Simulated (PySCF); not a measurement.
C$_{5}$H$_{16}$N$_{2}$OSi$_{2}$: NMR shielding calculation

The run: NMR shielding calculation of C$_{5}$H$_{16}$N$_{2}$OSi$_{2}$, SMILES C[Si](C)(C)O[SiH]1NCCN1. Method and program: GIAO WP04/pcSseg-1 NMR shielding, non-relativistic, gas phase (PySCF 2.14.0).

The geometry comes from this level: PBE0-D3(BJ)/def2-SVP. It belongs to a series of runs on one base structure; here: H on Si replaced by OSiMe3. Figures and captions count atoms from 1; the log counts them from 0 in places.

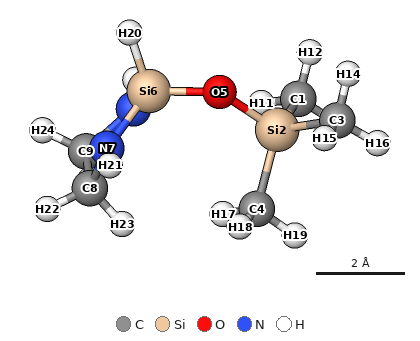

The structure as given in the input (ball-and-stick view, seen at a tilt; atoms are numbered from 1 in the order of the input).

## Input
```
{"job": {"kind": "nmr", "xc": "WP04", "basis": "pcSseg-1", "pop": false}, "charge": 0, "multiplicity": 1}
C     -1.931509     1.869963    -0.216858
Si    -1.661228     0.017598    -0.300656
C     -3.172539    -0.859170    -0.969831
C     -1.201492    -0.641246     1.394425
O     -0.413667    -0.292893    -1.381409
Si     1.234200    -0.167594    -1.322187
N      2.096007    -1.372550    -0.429808
C      2.595173    -0.851417     0.829884
C      2.842970     0.642080     0.603003
N      1.774681     1.105209    -0.267828
H     -1.009897     2.361837     0.131206
H     -2.189980     2.278206    -1.206457
H     -2.744604     2.126238     0.480959
H     -3.414116    -0.500904    -1.982646
H     -3.001776    -1.945467    -1.028895
H     -4.050864    -0.686342    -0.327862
H     -0.337574    -0.088839     1.795023
H     -0.933030    -1.708187     1.344708
H     -2.036943    -0.532353     2.104492
H      1.631632    -0.086011    -2.752730
H      1.916483    -2.366981    -0.467192
H      3.533176    -1.345750     1.135507
H      1.872694    -0.984026     1.660919
H      3.845629     0.780499     0.149883
H      2.844274     1.176480     1.568642
H      1.830186     2.076843    -0.546705
```

The first line tells a small driver script what to run in PySCF; the rest is the geometry in Å.

Launched with:
```bash
OMP_NUM_THREADS=1 python <driver script> task.json out
```

## Log
```
coarse grid: 21808 points
cycle   1  E = -979.1033292785  dE =  9.505e-01  |g| = 1.508e+00  |ddm| = 4.704e+00
cycle   2  E = -978.3552422095  dE =  7.481e-01  |g| = 2.376e+00  |ddm| = 3.137e+00
cycle   3  E = -979.5306243996  dE = -1.175e+00  |g| = 3.753e-01  |ddm| = 2.387e+00
cycle   4  E = -979.5563841061  dE = -2.576e-02  |g| = 1.279e-01  |ddm| = 3.487e-01
cycle   5  E = -979.5594580599  dE = -3.074e-03  |g| = 4.049e-02  |ddm| = 1.138e-01
cycle   6  E = -979.5597813259  dE = -3.233e-04  |g| = 1.109e-02  |ddm| = 3.888e-02
cycle   7  E = -979.5598058566  dE = -2.453e-05  |g| = 1.767e-03  |ddm| = 8.829e-03
cycle   8  E = -979.5598065319  dE = -6.753e-07  |g| = 5.440e-04  |ddm| = 2.383e-03
final grid: 199040 points
cycle   9  E = -979.6491177278  dE = -7.984e-05  |g| = 1.147e-02  |ddm| = 4.186e-02
cycle  10  E = -979.6490837386  dE =  3.399e-05  |g| = 1.697e-02  |ddm| = 2.135e-02
cycle  11  E = -979.6491474734  dE = -6.373e-05  |g| = 2.484e-03  |ddm| = 1.329e-02
cycle  12  E = -979.6491486310  dE = -1.158e-06  |g| = 3.945e-04  |ddm| = 1.997e-03
cycle  13  E = -979.6491486565  dE = -2.554e-08  |g| = 1.029e-04  |ddm| = 3.453e-04
cycle  14  E = -979.6491486580  dE = -1.431e-09  |g| = 5.521e-05  |ddm| = 1.222e-04
cycle  15  E = -979.6491486586  dE = -6.182e-10  |g| = 8.262e-06  |ddm| = 4.776e-05
```

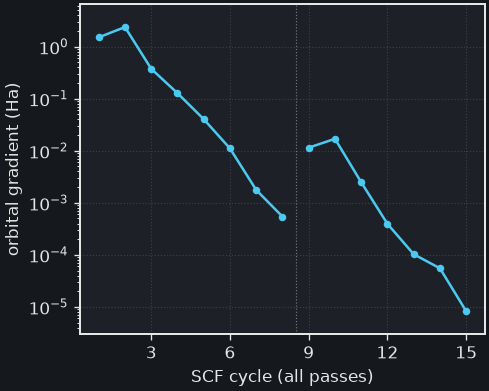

Convergence of the self-consistent field: orbital gradient against the SCF cycle. The dotted line marks the change from a coarse to the final integration grid. The first 8 cycles use a coarse grid, the final grid takes over at cycle 9, and the field converges after 15 cycles in all.

```
converged SCF energy = -979.6491486586

GIAO shielding tensors (ppm)
atom      isotropic    diamagn.    paramagn.     s11        s22        s33       span
  0 C      170.433     259.031     -88.598    163.111    171.091    177.096     13.985
  1 Si     331.318     886.682    -555.363    318.331    331.296    344.328     25.997
  2 C      171.248     255.459     -84.211    164.083    171.477    178.184     14.101
  3 C      170.374     262.179     -91.805    163.719    171.569    175.834     12.115
  4 O      238.903     410.903    -172.001    214.892    230.324    271.493     56.601
  5 Si     388.644     886.161    -497.516    373.419    390.146    402.368     28.949
  6 N      212.672     330.931    -118.259    185.567    201.221    251.228     65.661
  7 C      125.456     247.484    -122.028    111.879    117.540    146.949     35.069
  8 C      124.065     243.473    -119.408    106.424    119.196    146.576     40.152
  9 N      210.658     330.055    -119.397    179.150    211.857    240.968     61.818
 10 H       31.163      37.359      -6.196     26.314     30.956     36.219      9.905
 11 H       31.365      31.763      -0.399     28.256     28.622     37.216      8.960
 12 H       31.730      31.083       0.647     28.072     28.921     38.197     10.125
 13 H       31.263      29.755       1.508     27.407     29.109     37.273      9.866
 14 H       31.351      31.901      -0.550     27.356     29.647     37.049      9.694
 15 H       31.777      28.939       2.838     28.005     29.257     38.067     10.062
 16 H       31.012      39.730      -8.718     27.160     29.949     35.928      8.768
 17 H       31.387      36.661      -5.274     27.921     30.029     36.210      8.289
 18 H       31.685      32.667      -0.982     27.790     28.954     38.311     10.522
 19 H       27.325      30.646      -3.321     22.650     25.265     34.058     11.408
 20 H       31.153      35.383      -4.230     24.483     27.772     41.204     16.720
 21 H       28.811      26.360       2.451     24.645     26.297     35.490     10.845
 22 H       28.428      35.439      -7.011     24.208     27.464     33.613      9.406
 23 H       28.542      25.870       2.671     23.322     26.157     36.146     12.824
 24 H       28.681      29.828      -1.147     24.823     26.477     34.744      9.922
 25 H       31.160      35.004      -3.845     23.785     28.871     40.823     17.038
```

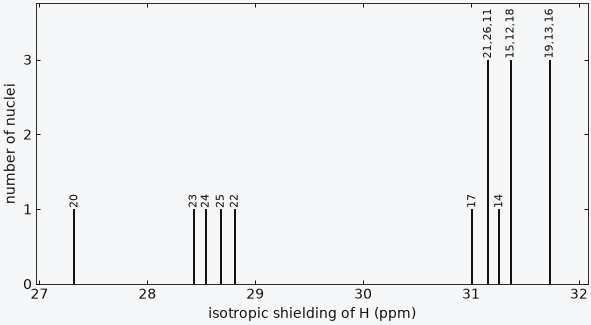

Isotropic shieldings of the hydrogen nuclei in this fixed geometry, labelled by atom number; shielding grows to the right, so chemical shift grows to the left. The least shielded is H20 (27.3 ppm), the most shielded H16 (31.8 ppm).

## Results in brief

| quantity | value |
| --- | --- |
| outcome | converged |
| total energy | −979.649149 hartree |
| HOMO | −7.51 eV |
| LUMO | −0.39 eV |
| dipole moment | 1.47 D |
| isotropic shielding, C | 124.1 to 171.2 ppm |
| isotropic shielding, Si | 331.3 to 388.6 ppm |
| isotropic shielding, O | 238.9 ppm |
| isotropic shielding, N | 210.7 to 212.7 ppm |
| isotropic shielding, H | 27.3 to 31.8 ppm |
| hardware | 1 CPU thread, shared host |
| wall time | 2.1 min |
| peak memory | 1.3 GiB |

Hardware: one thread of Arm Neoverse V1. The machine was shared with other jobs.
